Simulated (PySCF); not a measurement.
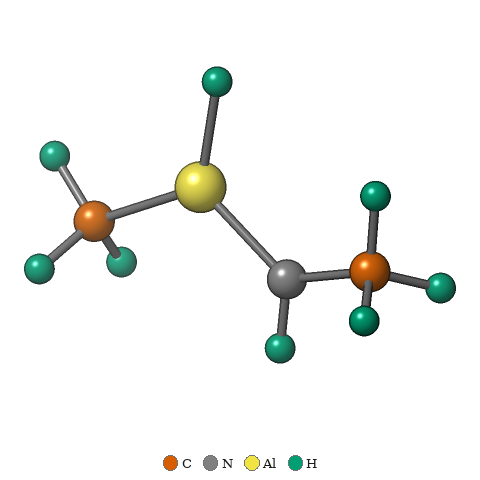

The molecule: C₂H₈AlN, SMILES C[NH][AlH][CH3], singlet.

Simulated rotational absorption lines between 18 and 26 GHz at 1.5 K: rigid rotor with the equilibrium constants and dipole of one optimised conformer (PBE0-D3(BJ)/def2-SVP, PySCF), commonest isotopes; no centrifugal distortion, hyperfine structure, internal rotation or nuclear-spin weights; lines within 1 MHz of each other are summed.

What are the rotational constants, and what kind of rotor is it?

Answer. Rotational constants A, B, C = 19.81, 2.593, 2.361 GHz; Ray's κ = −0.97, a near-prolate asymmetric top.

Which dipole components drive the lines?

Answer.
|μa|, |μb|, |μc| = 0.32, 1.20, 0.01 D; b-type lines carry 90 % of the intensity in this range.

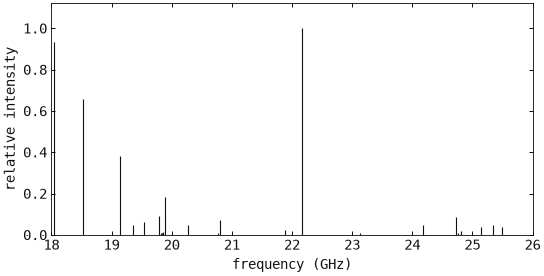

Note: coarse grid, loose stop and no frequency check, small forces are noise and the end may be a saddle.

Run time: the PBE0-D3(BJ)/def2-SVP geometry optimisation behind this (12 atoms in its input) took 15 s of wall time on one thread of Arm Neoverse V1, with a peak memory of 0.4 GiB. The host was shared, so the time is rough.
